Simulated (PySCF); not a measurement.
# NMR shielding calculation, with input and output: C5H10GeO

System: C5H10GeO, SMILES [GeH3][C@@]12CCC[C@@H]1O2.
Method: GIAO mPW1PW91/pcSseg-1 NMR shielding, non-relativistic, IEF-PCM water (PySCF 2.14.0).

The geometry comes from this level: GFN2-xTB. Figures and captions count atoms from 1; the log counts them from 0 in places.

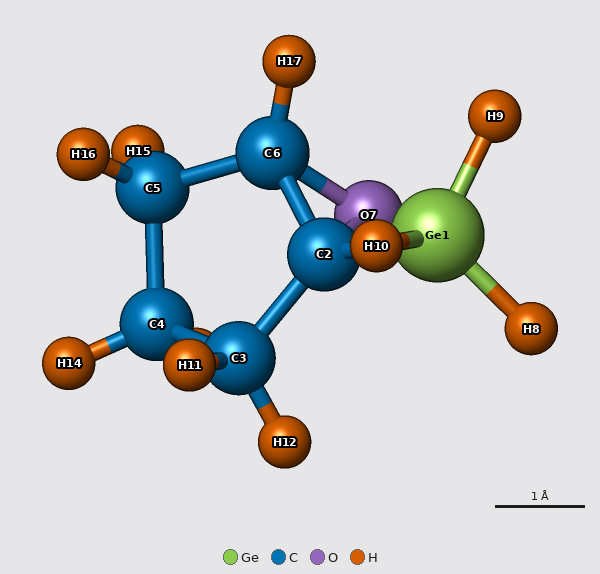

Fig. 1: The input geometry (ball-and-stick view, seen at a tilt; atoms are numbered from 1 in the order of the input). Sticks mark near contacts. Bond lengths as drawn: C–C 1.46 to 1.54 Å, C–Ge 1.95 Å, C–H 1.09 Å, C–O 1.39 to 1.41 Å and Ge–H 1.49 to 1.50 Å.

### Key numbers

- outcome: converged
- total energy: −2348.593312 hartree
- HOMO: −7.51 eV
- LUMO: 1.27 eV
- dipole moment: 2.60 D
- isotropic shielding, Ge: 1553.5 ppm
- isotropic shielding, C: 126.6 to 164.2 ppm
- isotropic shielding, O: 315.2 ppm
- isotropic shielding, H: 28.0 to 30.2 ppm
- hardware: 1 CPU thread, shared host
- wall time: 36 s
- peak memory: 0.96 GiB

### Notes

Spin–orbit coupling is left out, which matters for the heavy atoms.

### The input
```
{"job": {"xc": "mPW1PW91", "basis": "pcSseg-1", "solvent": "water", "kind": "nmr", "pop": true}, "charge": 0, "multiplicity": 1}
Ge     2.496308    -0.393320     0.207616
C      0.577850    -0.193240    -0.085058
C     -0.474255    -1.015437     0.633540
C     -1.802285    -0.353698     0.240319
C     -1.465095     1.124635    -0.005503
C     -0.028582     1.080975    -0.477478
O      0.249820     0.099961    -1.429037
H      2.966540    -1.711109    -0.307896
H      3.213204     0.690948    -0.520947
H      2.821663    -0.321538     1.666841
H     -0.289635    -0.937708     1.708758
H     -0.439490    -2.066905     0.348525
H     -2.161574    -0.797065    -0.688317
H     -2.567871    -0.479683     1.003938
H     -2.129510     1.578331    -0.740100
H     -1.511834     1.704155     0.918575
H      0.537747     2.002727    -0.561033
```

The first line tells a small driver script what to run in PySCF; the rest is the geometry in Å.

Run as:
```bash
OMP_NUM_THREADS=1 python <driver script> task.json out
```

### What the program printed
```
coarse grid: 63216 points
cycle   1  E = -2348.4943988084  dE =  4.324e-01  |g| = 9.902e-01  |ddm| = 3.860e+00
cycle   2  E = -2348.4094335115  dE =  8.497e-02  |g| = 1.167e+00  |ddm| = 1.278e+00
cycle   3  E = -2348.5865976144  dE = -1.772e-01  |g| = 1.973e-01  |ddm| = 9.087e-01
cycle   4  E = -2348.5927183819  dE = -6.121e-03  |g| = 6.665e-02  |ddm| = 1.594e-01
cycle   5  E = -2348.5933197825  dE = -6.014e-04  |g| = 8.614e-03  |ddm| = 4.970e-02
cycle   6  E = -2348.5933329571  dE = -1.317e-05  |g| = 2.820e-03  |ddm| = 1.016e-02
cycle   7  E = -2348.5933346659  dE = -1.709e-06  |g| = 6.457e-04  |ddm| = 3.172e-03
final grid: 134008 points
cycle   8  E = -2348.5933114612  dE = -8.964e-09  |g| = 7.737e-04  |ddm| = 2.366e-03
cycle   9  E = -2348.5933113488  dE =  1.124e-07  |g| = 1.039e-03  |ddm| = 1.717e-03
cycle  10  E = -2348.5933116078  dE = -2.590e-07  |g| = 6.718e-05  |ddm| = 9.444e-04
cycle  11  E = -2348.5933116085  dE = -7.467e-10  |g| = 1.856e-05  |ddm| = 6.112e-05
```

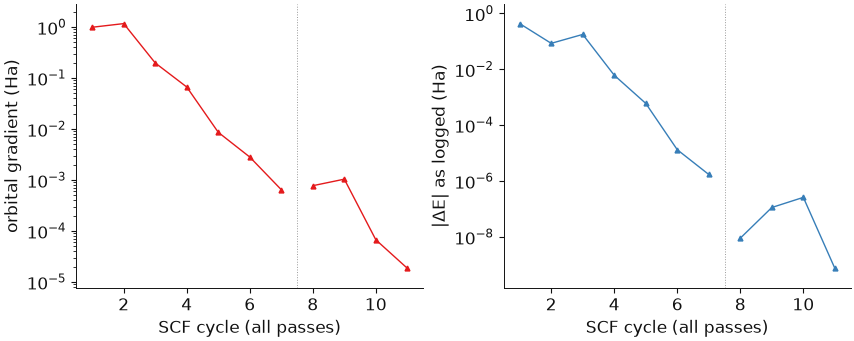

Fig. 2: Convergence of the self-consistent field: orbital gradient and size of the energy change against the SCF cycle. The dotted line marks the change from a coarse to the final integration grid. The first 7 cycles use a coarse grid, the final grid takes over at cycle 8, and the field converges after 11 cycles in all.

```
converged SCF energy = -2348.5933116085

GIAO shielding tensors (ppm)
atom      isotropic    diamagn.    paramagn.     s11        s22        s33       span
  0 Ge    1553.534    2753.505   -1199.971   1470.909   1519.044   1670.650    199.741
  1 C      131.645     256.498    -124.853     77.277    129.059    188.599    111.322
  2 C      151.626     245.058     -93.432    128.623    151.751    174.505     45.882
  3 C      164.174     248.110     -83.936    140.241    172.272    180.009     39.768
  4 C      155.055     248.354     -93.299    134.183    158.525    172.456     38.273
  5 C      126.599     251.527    -124.928     85.345    116.685    177.768     92.423
  6 O      315.205     401.689     -86.483    163.085    390.060    392.472    229.387
  7 H       28.112      28.497      -0.385     21.298     23.245     39.792     18.495
  8 H       28.537      28.771      -0.234     20.938     24.165     40.508     19.570
  9 H       28.001      28.402      -0.401     21.161     23.132     39.710     18.549
 10 H       30.103      30.427      -0.324     24.241     29.237     36.832     12.591
 11 H       29.648      30.013      -0.364     24.558     28.548     35.839     11.281
 12 H       30.235      30.651      -0.417     26.013     26.611     38.080     12.067
 13 H       30.151      28.922       1.229     24.870     27.381     38.202     13.332
 14 H       29.606      29.274       0.332     25.187     26.727     36.903     11.715
 15 H       30.101      30.147      -0.046     25.630     27.085     37.586     11.956
 16 H       28.495      32.373      -3.878     21.873     27.159     36.452     14.579
```

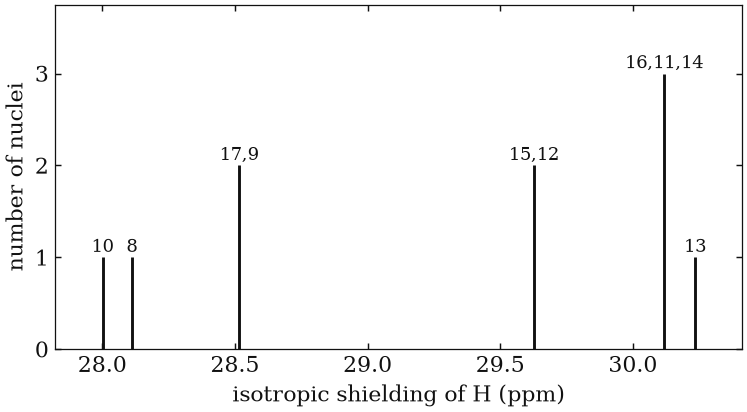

Fig. 3: Isotropic shieldings of the hydrogen nuclei in this fixed geometry, labelled by atom number; shielding grows to the right, so chemical shift grows to the left. The least shielded is H10 (28.0 ppm), the most shielded H13 (30.2 ppm).

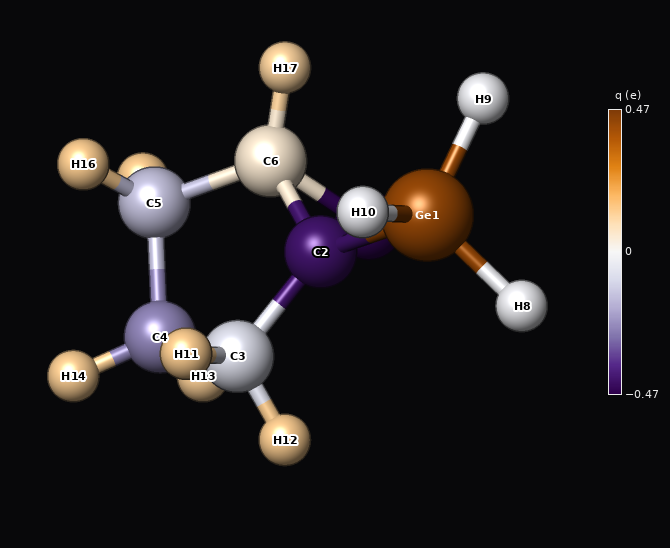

Fig. 4: Mulliken charges, as the colour of each atom (ball-and-stick view, seen at a tilt; atoms are numbered from 1 in the order of the input). By element: Ge +0.43, C −0.42 to +0.05, O −0.45 and H −0.03 to +0.14 e.

Hardware: one thread of Arm Neoverse V1. The machine was shared with other jobs.
